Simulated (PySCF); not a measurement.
## Electronic structure of C4H12OSi2 in real space

The calculation's input:

```
{"job": {"kind": "nmr", "xc": "PBE0", "basis": "pcSseg-1", "pop": false}, "charge": 0, "multiplicity": 1}
C     -1.846431     1.494885    -0.502244
C     -2.518175     0.517404     0.242521
C     -1.970623    -0.006383     1.420264
Si    -0.794788    -0.457274    -0.407166
C      0.910156     0.135280     0.162012
O      1.751533    -0.785896    -0.486125
Si     3.366855    -0.879415    -0.468568
H     -2.299577     1.842236    -1.416007
H     -1.283057     2.242937     0.033281
H     -3.336765    -0.011330    -0.223220
H     -2.515971    -0.777688     1.938552
H     -1.414010     0.659325     2.061159
H     -0.786684    -0.521449    -1.893427
H     -0.899186    -1.911339    -0.111064
H      1.164567     1.146004    -0.158823
H      1.071401     0.076560     1.238943
H      3.979886     0.346494    -0.992413
H      3.542316    -2.034690    -1.330302
H      3.878555    -1.075663     0.892627
```

Command:

```sh
OMP_NUM_THREADS=1 python ens_run.py task.json out
```

Geometry: GFN2-xTB.

Computed with PySCF 2.14.0, PBE0/pcSseg-1, SCF density, gas phase, non-relativistic.

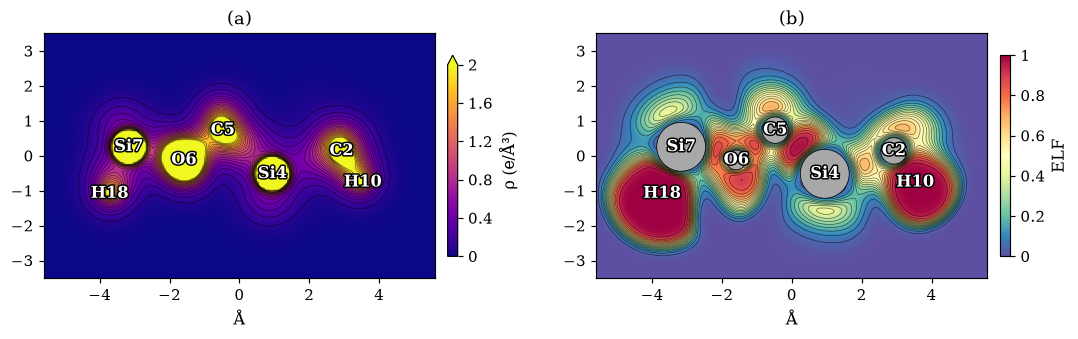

Figure 1. (a) electron density; (b) ELF on the plane of atoms C2, Si4 and C5. Grey discs cover the atomic cores in the ELF map.

Describe what can be read from this map.

The section cuts through C, Si, O and H sites. C–O (1.41 Å): ρ is about 2 e/Å³ halfway, with its minimum of 1.7 e/Å³ about 0.5 Å from C; the ELF peaks at about 0.85 between the atoms, as expected for a polar covalent bond. Si–O (1.62 Å): the density is about 1.2 e/Å³ at the midpoint; the ELF peaks at about 0.85 between the atoms: a short, strongly polar bond. C–Si (1.89 Å): the density is about 0.94 e/Å³ at the midpoint; the ELF peaks at about 1 between the atoms: a covalent bond. C–H (1.08 Å): ρ at the midpoint is about 2 e/Å³; the ELF climbs to about 1 towards the hydrogen, as it does in any bond to H: a covalent bond by its length. C–Si (2.08 Å): ρ at the midpoint is about 0.52 e/Å³, with its minimum of 0.45 e/Å³ about 1.3 Å from C; the ELF peaks at about 0.65 between the atoms. The ELF also peaks beside O6, away from the bonds: lone-pair regions.

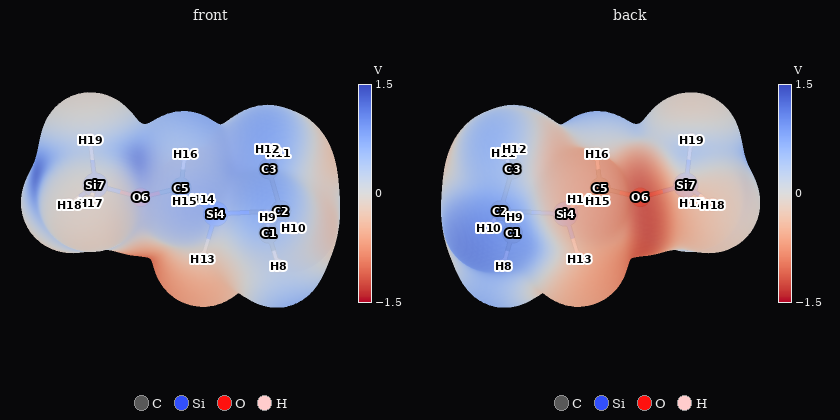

Figure 2. The molecular electrostatic potential painted on the density surface at 0.001 e/bohr³, seen from the front and from behind; red is negative and blue positive.

Describe the electrostatic potential map.

The most negative region (about −1.2 V) lies over O6, the most positive (about +1.1 V) over Si7 and H10. O6 is a likely acceptor of a hydrogen bond.

What dipole moment does the calculation give?

Its dipole moment is 1.93 D.

Run time: the PBE0/pcSseg-1 NMR shielding run behind this (19 atoms in its input) took 54 s of wall time on one thread of Intel Xeon Platinum 8259CL, with a peak memory of 0.8 GiB. The host was shared with other jobs.
